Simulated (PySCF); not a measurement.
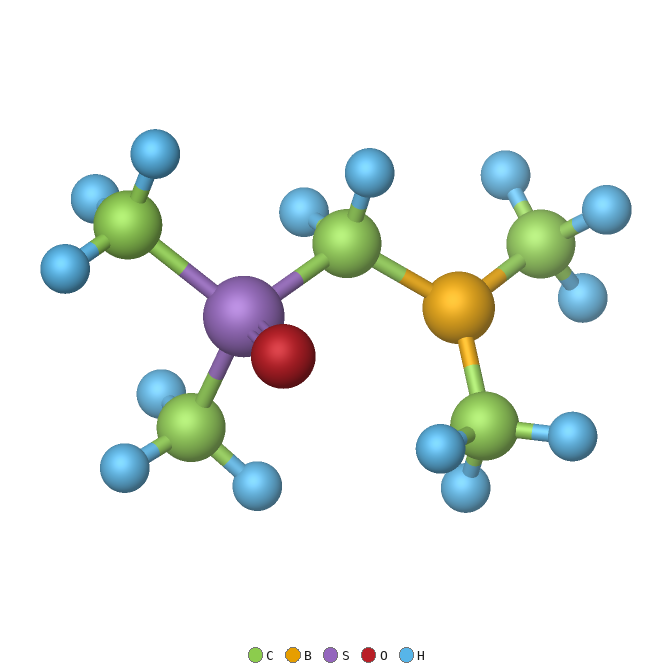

The picture shows a molecular structure as a ball-and-stick model. Multiple sticks mark multiple bonds (one Kekulé form).

State: charge +1, singlet. Computed geometry: GFN2-xTB optimisation. No frequency run is at hand to confirm it as a minimum.

Count the atoms of each element.

C₅H₁₄BOS⁺, 22 atoms: 5 carbon, 14 hydrogen, 1 boron, 1 oxygen and 1 sulfur.

Count the bonded pairs by element.

14 C–H, 3 C–B, 3 C–S, 1 O–S.

The parts below concern this one geometry. Atoms keep their numbers from picture to picture.

Symmetry

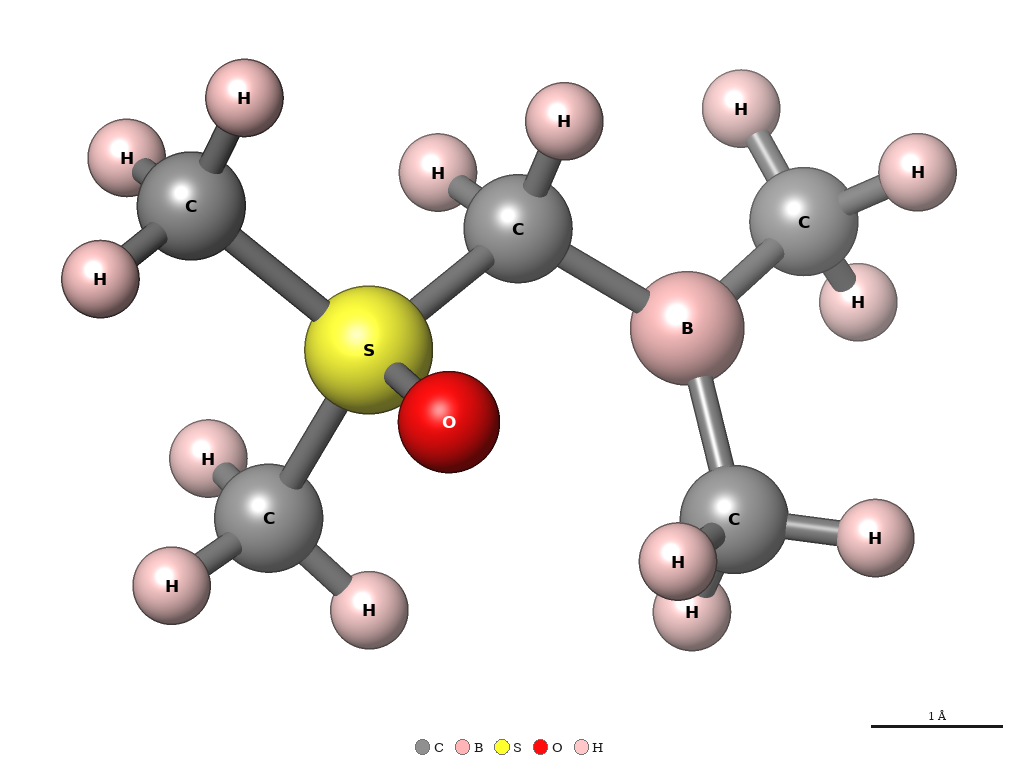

Depth is shown by fading: the farther an atom, the more it takes the colour of the background. No frequency run is at hand to confirm it as a minimum. Masses are those of the most abundant isotopes; constants are for the rigid equilibrium geometry.

Classify the rotor and give the rotational constants (MHz).

An asymmetric top (C1): A = 2752, B = 1019, C = 922 MHz. Ray's parameter κ is −0.89, close to the prolate limit.

NMR shielding

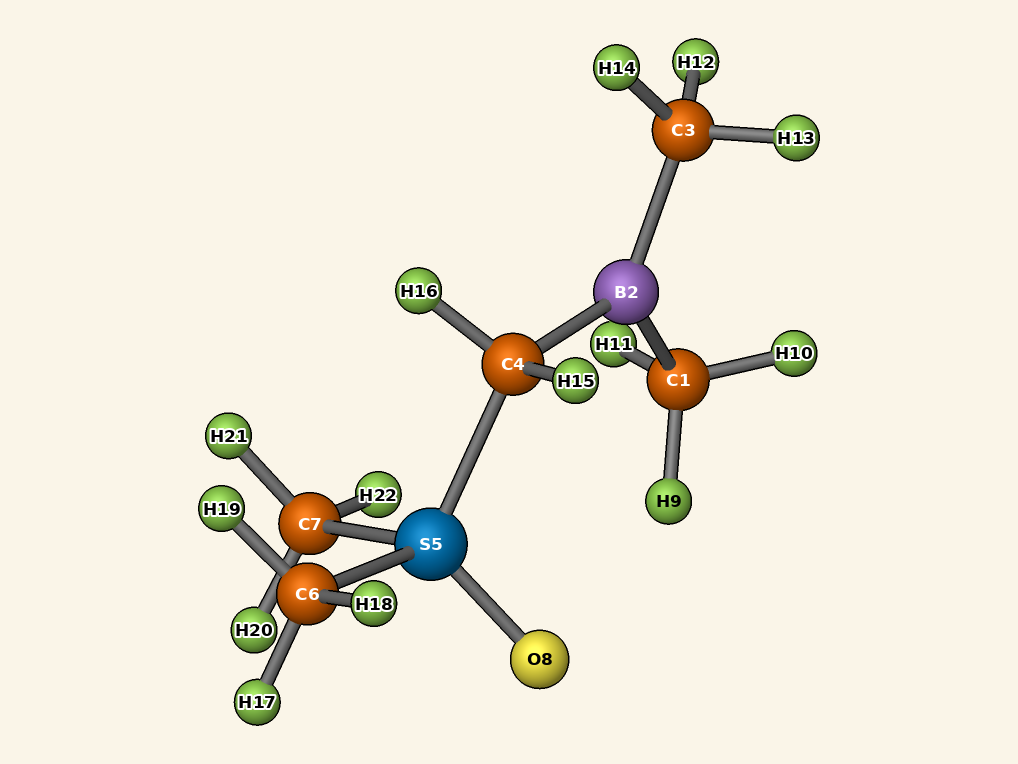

The questions are on isotropic NMR shieldings of the H atoms. No frequency run is at hand to confirm it as a minimum. Level of theory: GIAO PBE0/pcSseg-1 NMR shielding, non-relativistic, gas phase (PySCF 2.14.0).

Which H atom is the most shielded (lowest chemical shift)?

H11 (30.76 ppm).

Which H atom is the least shielded (highest chemical shift)?

H15 (27.72 ppm).

How wide is the range of H shifts?

3.04 ppm.

List the isotropic NMR shieldings of the H atoms.

```json
{"atom": "H9", "σ (ppm)": "29.82"}
{"atom": "H10", "σ (ppm)": "29.68"}
{"atom": "H11", "σ (ppm)": "30.76"}
{"atom": "H12", "σ (ppm)": "29.82"}
{"atom": "H13", "σ (ppm)": "30.42"}
{"atom": "H14", "σ (ppm)": "30.54"}
{"atom": "H15", "σ (ppm)": "27.72"}
{"atom": "H16", "σ (ppm)": "28.78"}
{"atom": "H17", "σ (ppm)": "27.84"}
{"atom": "H18", "σ (ppm)": "27.84"}
{"atom": "H19", "σ (ppm)": "28.94"}
{"atom": "H20", "σ (ppm)": "27.99"}
{"atom": "H21", "σ (ppm)": "29.27"}
{"atom": "H22", "σ (ppm)": "27.76"}
```

Electronic properties

No frequency run is at hand to confirm it as a minimum. Level of theory: PBE0/pcSseg-1, gas phase (PySCF 2.14.0).

Predict the main results.

- HOMO energy (Kohn–Sham orbital): −12.88 eV
- LUMO energy (Kohn–Sham orbital): −4.91 eV
- HOMO–LUMO gap: 7.97 eV

Quadrupole coupling

No frequency run is at hand to confirm it as a minimum. Electric field gradients from the ground-state density, PBE0/pcSseg-1 (PySCF 2.14.0), non-relativistic apart from any core potentials.

Give the largest field-gradient component, the quadrupole coupling constant and the asymmetry for 11B at B2 (Q = 40.59 mb), 33S at S5 (Q = −67.81 mb), 17O at O8 (Q = −25.6 mb), 2H at H9 (Q = 2.86 mb), 2H at H10 (Q = 2.86 mb), 2H at H11 (Q = 2.86 mb), 2H at H12 (Q = 2.86 mb).

```csv
atom,V_zz (a.u.),e²qQ/h (MHz),η
B2,0.575,5.48,0.35
S5,−0.188,2.99,0.26
O8,1.580,−9.50,0.03
H9,0.312,0.210,0.03
H10,0.316,0.212,0.01
H11,0.316,0.212,0.02
H12,0.317,0.213,0.01
```

The geometry is semi-empirical. Around B such bond lengths and angles can be off by a tenth of an ångström or more and by several degrees, and values that hang on the shape move with them.

The PBE0/pcSseg-1 NMR shielding run behind this (22 atoms in its input) took 42 s (wall time) on one thread (processor not recorded).
